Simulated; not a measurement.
# Bands, cutoff and cost in G0W0 for SiSe2 (1T monolayer), part 2 of 2

Wanted: a G0W0 gap for SiSe2 (1T monolayer) that is converged in bands and cutoff, or an estimate of the limit.

G0W0 on PBE, plane waves, PAW; PAW set soft_1. Known limits of the many-body steps: not at the basis limit; coarse mesh for a sheet; no spin-orbit coupling.

So far. Step 5 (1097 empty bands, screening to 135 eV): Against the run with 6×6×1 mesh, 597 empty bands, screening to 90 eV, PAW set soft_1 files, the gap moves by +0.07 eV.

### Step 6. Changing the k mesh: 3×3×1 mesh, 277 empty bands, screening to 54 eV, PAW set soft_1 files

Only the mesh changes. It samples the long-range screening, which converges on its own terms. Bands and cutoff differ from the step before, so it is read against an earlier run that matches them.

The input, input.yaml:

```yaml
crystal:
  lattice:
    - [3.5082383166, 0.0, 0.0]
    - [-1.7541191583, 3.0382235047, 0.0]
    - [0.0, 0.0, 28.9]
  atoms:
    - { symbol: Si, position: [0.0, 0.0, 0.5] }
    - { symbol: Se, position: [0.3333333333, 0.6666666667, 0.5496987747] }
    - { symbol: Se, position: [0.6666666667, 0.3333333333, 0.4503012253] }
  periodic: [true, true, false]
kpoints:
  mp_grid: { grid: [3, 3, 1] }
hamiltonian:
  xc: pbe
  pseudopotentials: { kind: paw, paw: { folder: soft_1 } }
scf:
  occupations: { method: fixed }
gw:
  n_empty_bands: 277
  ecut_chi: 54.0
  qp_bands: [v2, c2]
  qp_kpoints: band_edges
  screening: { model: contour_deformation }
```

On the command line:

```
$ dft run input.yaml --threads 4 --pin off --max-ram 17510MiB --backend cpu --events-out ev --progress --plain --runs-dir out
```

Numbers of over 12 decimals in the logs are rounded to 6 here.

Output:

```text
[...]
Crystal: 3 atoms, lattice volume = 308.040 Å³
Basis set: ecut = 420 eV, 5971 PW (Γ)
Bands: 22, of which v1, the nominal top of the filled ones, is band 18 counted from 1 (17 counted from 0)
Symmetry: 12 space group operations
[...]
k-points: 3 of 9
[...]
0    19     -3.3274    -9.7133    -3.8583   -14.1460  0.7339    -2.7481    -2.7531  root
     0    20     -2.0638    -8.3002    -4.5060   -13.4078  0.7213    -1.4704    -1.4621  root
     1    17     -6.5891   -16.7970     2.3406   -14.1961  0.7151    -6.8525    -6.8494  root
     1    18     -5.9206   -17.6231     2.2066   -15.2647  0.7160    -6.0732    -6.0723  root
     1    19     -4.3787    -9.2676    -3.5253   -13.2415  0.7346    -3.9232    -3.9301  root
     1    20     -1.0899    -7.1079    -4.2544   -11.7927  0.7437    -0.6508    -0.6596  root
[key lines of the parts left out:]
SCF converged after 8 iterations
Free energy (F): -11574.356617 eV
Fermi energy:    -5.852130 eV
```

Wall time 15 s (4 threads of Arm Neoverse V1, shared host); peak memory 1.2 GiB.

This step gave:

```
bands summed                                 : 295
plane waves in the screening matrix          : 275
G0W0 gap on the mesh                         : 2.076 eV
k of the valence top                         : 0, 0, 0
k of the conduction bottom                   : 0, 0.3333, 0
starting gap on the mesh                     : 1.473 eV
least direct G0W0 gap on the computed points : 2.142 eV
```

Against the run with 6×6×1 mesh, 277 empty bands, screening to 54 eV, PAW set soft_1 files, the gap moves by +0.66 eV, while the start moved by +0.98 eV. A band edge is found at another k point on this mesh.

### Step 7. Changing the k mesh: 9×9×1 mesh, 277 empty bands, screening to 54 eV, PAW set soft_1 files

Changes to input.yaml since step 6:

```diff
@@ -11,3 +11,3 @@
 kpoints:
-  mp_grid: { grid: [3, 3, 1] }
+  mp_grid: { grid: [9, 9, 1] }
 hamiltonian:
```

Output:

```text
[...]
Crystal: 3 atoms, lattice volume = 308.040 Å³
Basis set: ecut = 420 eV, 5971 PW (Γ)
Bands: 22, of which v1, the nominal top of the filled ones, is band 18 counted from 1 (17 counted from 0)
Symmetry: 12 space group operations
[...]
k-points: 12 of 81
[...]
1    20     -1.7997    -7.9810    -3.6727   -12.3821  0.7653    -1.0586    -1.0713  root
[...]
11    17     -6.8709   -16.9099     2.1185   -14.2852  0.7251    -7.3875    -7.3771  root
    11    18     -6.8709   -16.9099     2.1185   -14.2852  0.7251    -7.3875    -7.3771  root
    11    19     -3.6208    -9.7522    -3.1554   -13.6304  0.7484    -2.8807    -2.8980  root
    11    20     -0.1504    -7.4752    -4.0120   -12.1933  0.7472     0.5760     0.5557  root
[key lines of the parts left out:]
SCF converged after 8 iterations
Free energy (F): -11574.982205 eV
Fermi energy:    -5.666957 eV
```

The job ended after 3.4 min (4 threads; peak memory 1.6 GiB).

This step gave:

```yaml
bands_summed: 295
plane_waves_in_the_screening_matrix: 275
g0w0_gap_on_the_mesh: 1.550 eV
k_of_the_valence_top: 0, 0.1111, 0
k_of_the_conduction_bottom: 0, 0.4444, 0
starting_gap_on_the_mesh: 0.5706 eV
least_direct_g0w0_gap_on_the_computed_points: 2.182 eV
```

Against the run with 3×3×1 mesh, 277 empty bands, screening to 54 eV, PAW set soft_1 files, the gap moves by −0.53 eV, while the start moved by −0.90 eV. A band edge is found at another k point on this mesh.

### Step 8. The runs together

Times are wall times on 4 threads of Arm Neoverse V1, shared host, good to a factor of about two.

```
 mesh           files            frequency  bands summed  cutoff (eV)  start (eV)  G0W0 (eV)     time  host memory (GiB)
6×6×1  PAW set soft_1  contour deformation           116           27       0.490      1.304     17 s               0.70
6×6×1  PAW set soft_1  contour deformation           295           54       0.490      1.411     61 s                1.6
6×6×1  PAW set soft_1  contour deformation           615           90       0.490      1.526  4.6 min                3.7
6×6×1  PAW set soft_1  contour deformation          1115          135       0.490      1.594   17 min                8.5
3×3×1  PAW set soft_1  contour deformation           295           54       1.473      2.076     15 s                1.2
9×9×1  PAW set soft_1  contour deformation           295           54       0.571      1.550  3.4 min                1.6
```

The parts of the quasiparticle energy at the two band edges (eV; QP = start + Σx + Σc − Vxc):

```csv
run,edge,start,Σx,Σc,Vxc,Z,QP
116 bands,valence top,-5.66,-17.55,1.95,-15.63,0.75,-5.63
116 bands,conduction bottom,-5.17,-9.54,-2.58,-12.96,0.76,-4.33
295 bands,valence top,-5.66,-17.55,1.60,-15.63,0.74,-5.98
295 bands,conduction bottom,-5.17,-9.54,-2.82,-12.96,0.76,-4.57
615 bands,valence top,-5.66,-17.55,1.32,-15.63,0.74,-6.26
615 bands,conduction bottom,-5.17,-9.54,-2.98,-12.96,0.75,-4.73
1115 bands,valence top,-5.66,-17.55,1.15,-15.63,0.74,-6.43
1115 bands,conduction bottom,-5.17,-9.54,-3.09,-12.96,0.75,-4.84
```

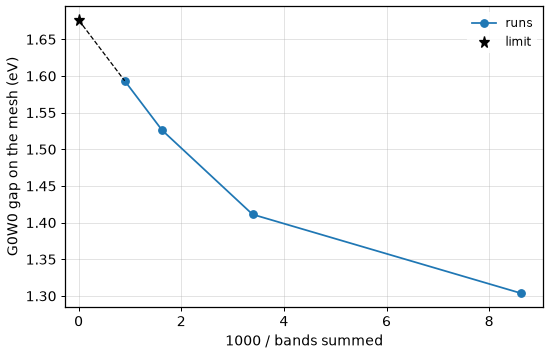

The gap against one over the number of bands; the dashed line carries the two highest rungs to the limit.

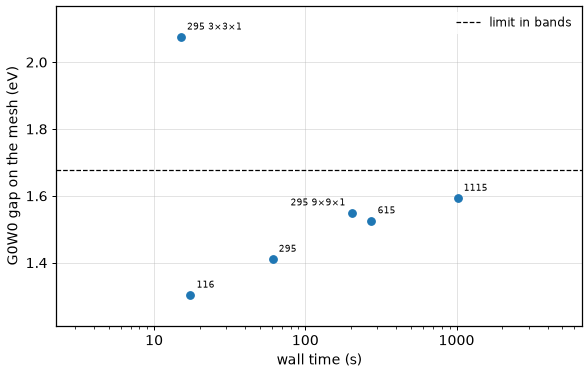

Result against wall time.

### Step 9. Results

| Property | Result |
| --- | --- |
| 116 bands, 27 eV | 1.304 eV |
| 295 bands, 54 eV | 1.411 eV |
| 615 bands, 90 eV | 1.526 eV |
| 1115 bands, 135 eV | 1.594 eV |
| estimated limit in bands and cutoff | 1.68 eV |
| mesh and start | 6×6×1, PBE |

A line in one over the bands through the two highest rungs gives 1.68 eV, +0.08 eV from the top rung; the pair below gives 1.63 eV, so the estimate is still climbing. The rungs stand 0.37 eV (116 bands), 0.27 eV (295 bands), 0.15 eV (615 bands) and 0.08 eV (1115 bands) from it. From 116 to 1115 bands the gap moves by +0.29 eV while the time grows 58-fold. Σc changes by −0.80 eV at the valence top and −0.51 eV at the conduction bottom, so the levels themselves move more than the gap between them. On the 3×3×1 mesh in place of 6×6×1 the gap differs by +0.66 eV, of which +0.98 eV is already in the start. On the 9×9×1 mesh in place of 6×6×1 the gap differs by +0.14 eV, of which +0.08 eV is already in the start. The cheapest rung within 0.1 eV of this estimate is that with 1115 bands (17 min). The mesh in the plane is coarse for a sheet; gap and any exciton binding can still move on denser ones. The many-body steps are scalar-relativistic: spin-orbit coupling is not in them.

[Paths, hosts, dates, memory and timing lines, banners, echoed tables and standing remarks are left out of the program output.]

[Logs are printed without paths, hosts, clocks, repeated set-up lines and the standing remarks that a program may print on its own settings, such as how far it seeks lower states.]

[Runs of the session that timed out or met a known fault of the program may be left out.]

[Cells called generated may have been cut or substituted from an entry of the Crystallography Open Database or the Materials Project.]

[Hosts, paths, dates, database ids (printed as entryN), source tags and the programs' standing remarks are cut or masked in the printed files.]
